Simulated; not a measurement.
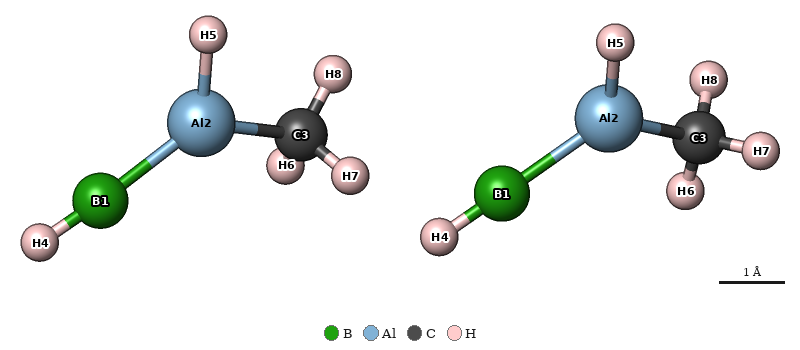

Two geometries of CH₅AlB (multiplicity 2), drawn at one scale. One is the start of a relaxation, the other its converged end. Style: ball-and-stick. Shown at a tilt.

Level of theory: UKS r2SCANh-D4/6-31G* in the program. Set-up: collinear spin; force threshold 0.015 eV/Å; at most 40 steps.

Which of the two is the end point?

Answer. The right one is the relaxed one. The run was meant to prepare an end point of a later path (torsion) calculation, from a guessed geometry; whether the relaxed structure still is that end point isn't judged here. Over 15 accepted moves (16 points after the start) the energy falls by 2.96 kcal/mol. The largest force component goes from 0.89 to 0.014 eV/Å. The line search rejected the trial step at point 13 of the run, counted from 0. The forces were under the threshold at step 14 (counted from 0), but the run went on from there. The atom that moves furthest after the best rigid fit is H8 (0.53 Å). By element the largest moves are H 0.53 Å, B 0.19 Å, Al 0.17 Å, C 0.05 Å. Some distances before and after: Al2–C3 1.999 → 1.966 Å, B1–H4 1.164 → 1.190 Å, Al2–H5 1.573 → 1.598 Å, B1–Al2 2.019 → 2.042 Å. Bond angles that change, for instance: C3–Al2–H5 109.3° → 121.9°, B1–Al2–C3 131.3° → 122.4°, Al2–C3–H8 114.6° → 110.6°. Among other motions, groups turn about Al2–C3 by about 35°. Cost: 84 s on 1 thread of Arm Neoverse V2 (shared host), peak memory 0.19 GiB.
